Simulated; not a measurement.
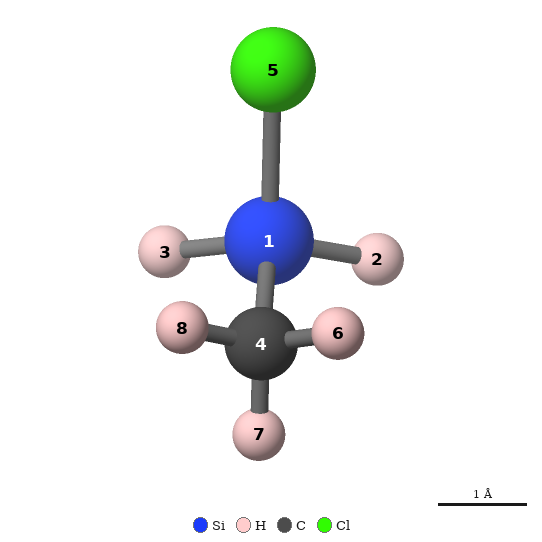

Numbered structure. The computed structure is the end point of a PBE0-D4/def2-TZVP optimisation.

Give the bond lengths.

| bond | length (Å) |
| --- | --- |
| Si1–H2 | 1.483 |
| Si1–H3 | 1.483 |
| Si1–C4 | 1.857 |
| Si1–Cl5 | 2.062 |
| C4–H6 | 1.092 |
| C4–H7 | 1.094 |
| C4–H8 | 1.092 |

The PBE0-D4/def2-TZVP relaxation behind this (8 atoms in its input) needed 4.6 s on 4 threads of Arm Neoverse V1. The host was shared with other jobs. The program was a development build.
